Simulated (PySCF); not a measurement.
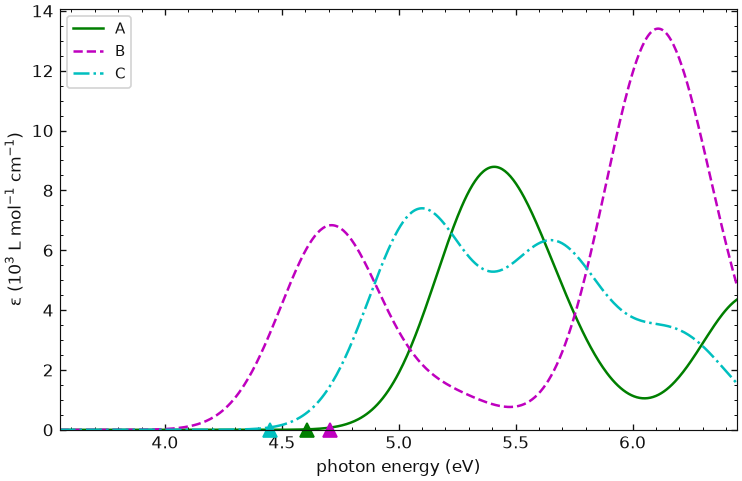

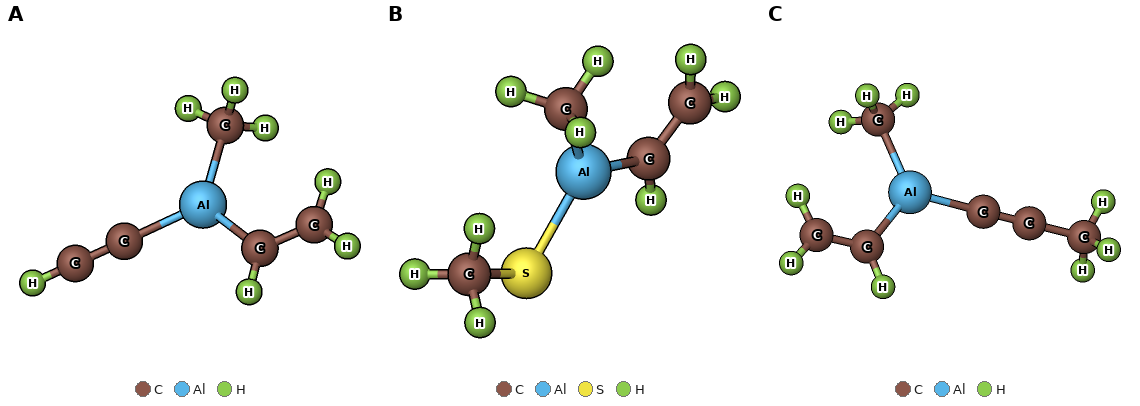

Related molecules: A is C₅H₇Al, SMILES C#[C][Al]([CH3])[CH]=C, singlet; B is C₄H₉AlS, SMILES C=[CH][Al]([CH3])[S]C, singlet; C is C₆H₉Al, SMILES C=[CH][Al]([CH3])[C]#CC, singlet. Vertical TDDFT absorption, B3LYP/def2-SVPD, PySCF, at a GFN2-xTB geometry (no frequency check); Gaussians of 1/e half-width 0.30 eV, triangles mark S1, and the range ends where the computed states of one molecule run out.

**How does the lowest singlet move?**

A: 4.61 eV (f = 0.000, mainly HOMO → LUMO (98 %)); B: 4.71 eV (f = 0.125, mainly HOMO → LUMO (97 %)); C: 4.45 eV (f = 0.000, mainly HOMO → LUMO (98 %)). From A to B it shifts 0.10 eV to the blue, but one of these states is bright and the other nearly dark, so it isn't one band that moves. From A to C it shifts 0.16 eV to the red.

**And the brightest state of each within the range drawn?**

A: S3 at 5.35 eV, f = 0.13; B: S1 at 4.71 eV, f = 0.13; C: S3 at 5.09 eV, f = 0.13.

Limits of at least one run: core orbitals are frozen in the response; one conformer of a flexible molecule; the tight-binding geometry is rougher than a DFT one and adds to the error.

Cost: 3 timed runs behind this (TDDFT B3LYP/def2-SVPD; inputs of 13 to 16 atoms) needed 20 to 35 s of wall time each, on one thread of Arm Neoverse V1. The hosts were shared with other jobs.
